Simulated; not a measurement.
GaH₄N

Input file:

```
crystal:
  periodic: [false, false, false]
  atoms:
    - { symbol: Ga, position_ang: [0.092413, 0.001028, 0.045512] }
    - { symbol: H, position_ang: [0.686013, -0.430217, 1.402766] }
    - { symbol: H, position_ang: [1.568267, 0.426957, -0.097858] }
    - { symbol: "N", position_ang: [-1.45225, -0.004725, -0.844276] }
    - { symbol: H, position_ang: [-2.315546, -0.368174, -0.459643] }
    - { symbol: H, position_ang: [-1.572798, 0.375131, -1.775001] }
basis:
  gaussian: { orbitals: def2-SVP }
hamiltonian:
  xc: cam_b3lyp
  dispersion: d4
relax:
  f_tol: 0.03
  max_steps: 50
output:
  orbitals: {}
```

Run with:

```sh
dft run input.yaml --threads 2 --pin off --max-ram 3072MiB --backend cpu --events-out ev --progress --plain --runs-dir out
```

The fields are those of the run's last geometry, not of the input's.

Method: RKS CAM-B3LYP-D4/def2-SVP.

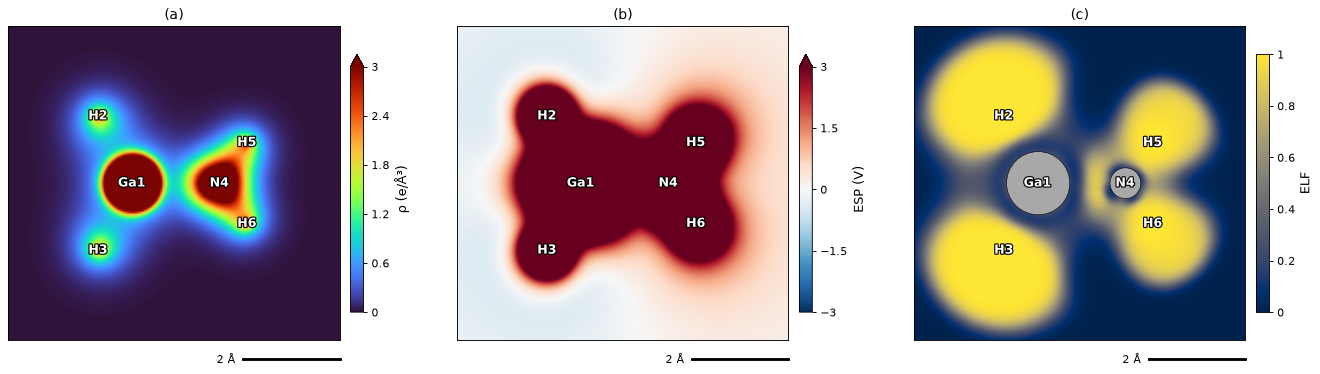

Figure 1. (a) electron density; (b) electrostatic potential; (c) ELF on the molecular plane. Grey discs cover the atomic cores in the ELF map.

What does the map show?

- The section cuts through Ga, H and N sites.
- Ga–N (1.81 Å): the density is about 0.93 e/Å³ at the midpoint; the ELF peaks at about 0.85 in the valence shell of N, 0.6 Å from its nucleus, and is about 0.30 at the midpoint.
- N–H (1.01 Å): ρ at the midpoint is about 2.8 e/Å³; the ELF climbs to about 1 towards the hydrogen, as it does in any bond to H: an ordinary covalent bond to hydrogen.
- Ga–H (1.56 Å): ρ at the midpoint is about 0.99 e/Å³; the ELF climbs to about 1 towards the hydrogen.
- In this plane, outside the dense part of the molecule, the potential is most negative (−0.4 V) near H2 and H3.

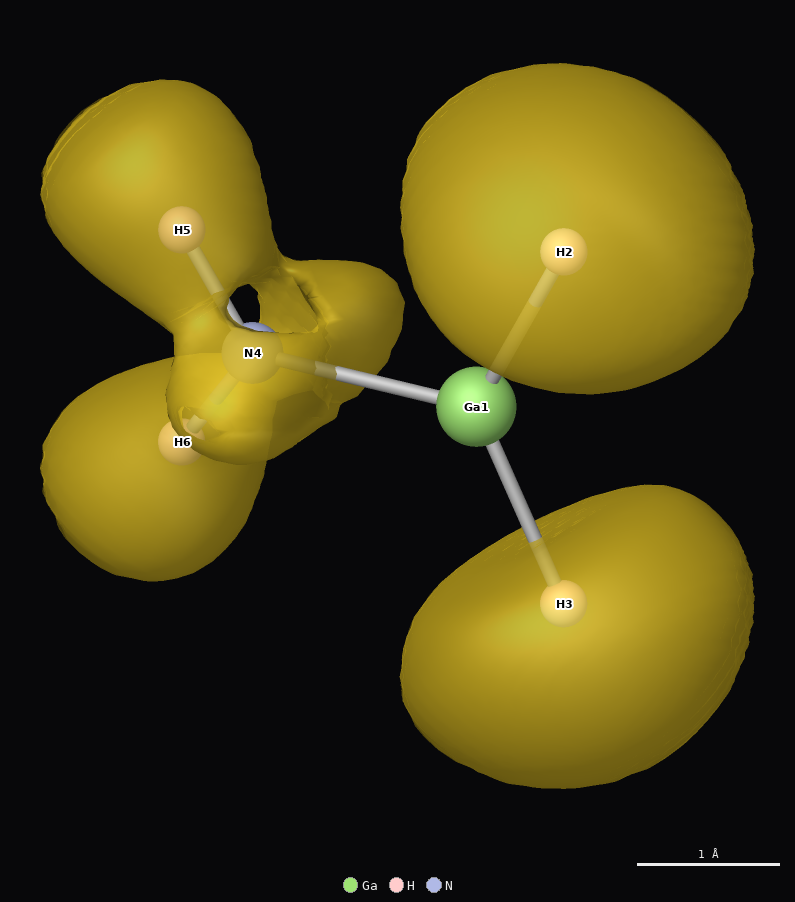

Figure 2. Isosurface of the electron localisation function at 0.8 (yellow), seen at a tilt. Only the valence region is drawn (cores and ρ < 0.01 e/Å³ removed).

What do the ELF domains correspond to?

The surface consists of two regions around hydrogen nuclei and one joined region spread over several atoms (H, N), in which their bonds and any lone pairs are merged.

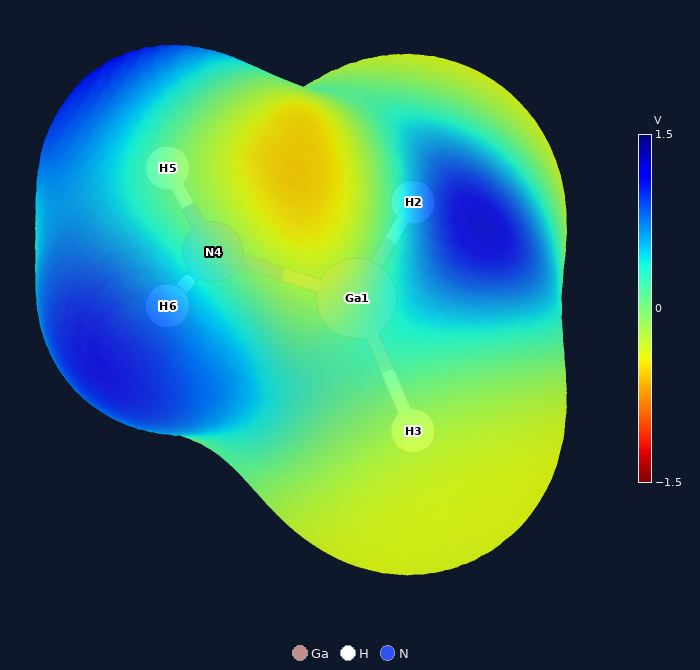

Figure 3. The molecular electrostatic potential painted on the density surface at 0.001 e/bohr³, seen at a tilt; the colour scale runs from red (negative) to blue (positive).

Where is the surface potential most negative and most positive?

The most negative region (about −0.6 V) lies over N4, the most positive (about +1.2 V) over Ga1.

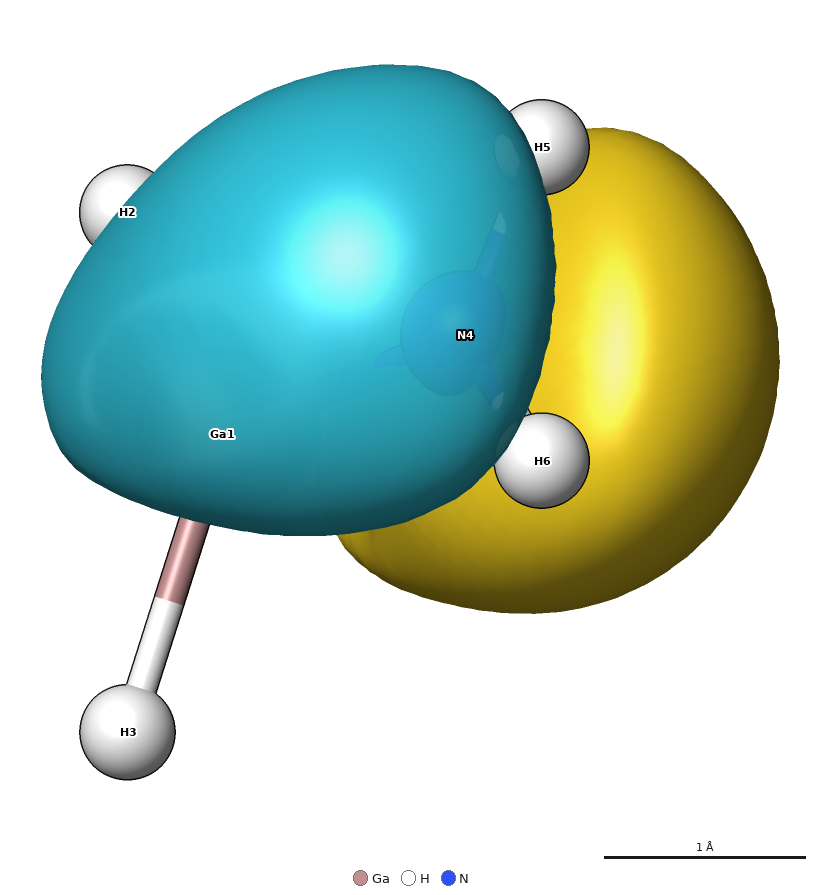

Figure 4. The HOMO at ±0.1 Å⁻³ᐟ² (yellow and cyan are the two phases), seen at an oblique angle.

Describe this orbital and give its energy.

It lies mainly on N4 (about 75 %) and Ga1 (about 15 %); it changes sign across the molecular plane (π type). Its energy is −8.69 eV.

Timing: the CAM-B3LYP-D4/def2-SVP relaxation behind this (6 atoms in its input) took 9.3 s of wall time on 2 threads of Arm Neoverse V1, with a peak memory of 0.14 GiB. The host was shared with other jobs. The program was a development build.
